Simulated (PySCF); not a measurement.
**Run report: CH₆OSSi₂, EPR calculation**

The run: EPR calculation of CH₆OSSi₂, multiplicity 3, SMILES CO[Si]S[SiH3]. Method and program: UKS B3LYP, IGLO-III on C O S Si, pcH-1 on H, non-relativistic, mean-field spin-orbit, GIAO (PySCF 2.14.0).

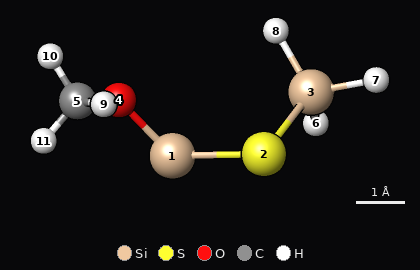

**Figure 1.** The structure as given in the input (ball-and-stick view, seen at a tilt; atoms are numbered from 1 in the order of the input). Bond lengths as drawn: C–H 1.10 Å, C–O 1.41 Å, H–Si 1.49 to 1.50 Å, O–Si 1.67 Å and S–Si 2.14 to 2.17 Å.

## Input file
```
{"job": {"kind": "epr"}, "charge": 0, "multiplicity": 3}
Si    -0.143042    -1.127218    -0.566220
S      1.387528    -0.942919     0.924951
Si     2.657542     0.460520    -0.132637
O     -1.422335    -0.057406    -0.585520
C     -2.587735    -0.161607     0.200139
H      3.216818    -0.171889    -1.361152
H      3.770199     0.817549     0.800041
H      1.886410     1.684177    -0.494446
H     -2.350389    -0.199024     1.277002
H     -3.206935     0.727145     0.008213
H     -3.175598    -1.057950    -0.060018
```

The first line tells a small driver script what to run in PySCF; the rest is the geometry in Å.

Command:
```bash
OMP_NUM_THREADS=1 python <driver script> task.json out
```

## Output
```
UKS, coarse grid
  cycle   1  E = -1094.11899024  |g| = 5.41e-01
  cycle   2  E = -1093.57893255  |g| = 1.24e+00
  cycle   3  E = -1094.21504392  |g| = 1.44e-01
  cycle   4  E = -1094.22158820  |g| = 9.16e-02
  cycle   5  E = -1094.22620896  |g| = 1.58e-02
  cycle   6  E = -1094.22634146  |g| = 7.14e-03
  cycle   7  E = -1094.22637630  |g| = 1.75e-03
  cycle   8  E = -1094.22637905  |g| = 9.07e-04
UKS, final grid
  cycle   1  E = -1094.22637113  |g| = 1.25e-03
  cycle   2  E = -1094.22636987  |g| = 2.23e-03
  cycle   3  E = -1094.22637192  |g| = 2.83e-04
  cycle   4  E = -1094.22637196  |g| = 5.77e-05
  cycle   5  E = -1094.22637197  |g| = 3.50e-05
  cycle   6  E = -1094.22637197  |g| = 1.21e-05
E = -1094.22637197 Eh   <S^2> = 2.0039 (exact 2.0000)
g shifts (ppm)      1          2          3
  rmc          -174       -174       -174
  gc             44         20         48
  oz_so       -2614        821       2380
  total       -2745        667       2254
hyperfine (MHz)  atom isotope    a_iso     a_fc   dipolar eigenvalues
    0  29Si    -625.21    -626.60    -79.29      8.35     70.94
    1   33S      17.19      17.02    -14.97    -11.60     26.57
    2  29Si     -43.00     -43.03     -4.04      1.57      2.47
    3   17O     -42.46     -42.33    -20.87      7.48     13.38
    4   13C      20.62      20.62     -1.71     -1.54      3.25
    5    1H       0.41       0.40     -2.09     -0.81      2.90
    6    1H      23.62      23.62     -1.26     -0.54      1.80
    7    1H      -0.61      -0.61     -2.02     -0.73      2.75
    8    1H       0.18       0.17     -2.51     -1.17      3.69
    9    1H       3.82       3.82     -1.97     -1.18      3.15
   10    1H       1.67       1.66     -2.69     -1.50      4.19
zero-field splitting (cm-1)  D = -0.5887  E = -0.0560  (spin-spin -0.1475, spin-orbit -0.7050)
```

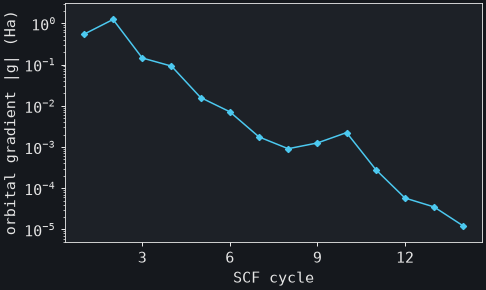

**Figure 2.** Convergence of the self-consistent field: orbital gradient |g| against the SCF cycle. All cycles printed in the log are drawn one after another.

## Key numbers

```csv
quantity,value
outcome,converged
total energy,−1094.226372 hartree
⟨S²⟩,2.004
isotropic g,2.0024
hardware,"1 CPU thread, shared host"
wall time,39 s
peak memory,0.96 GiB
```

Hardware used: one thread of AMD EPYC 9R45. The machine was shared with other jobs.
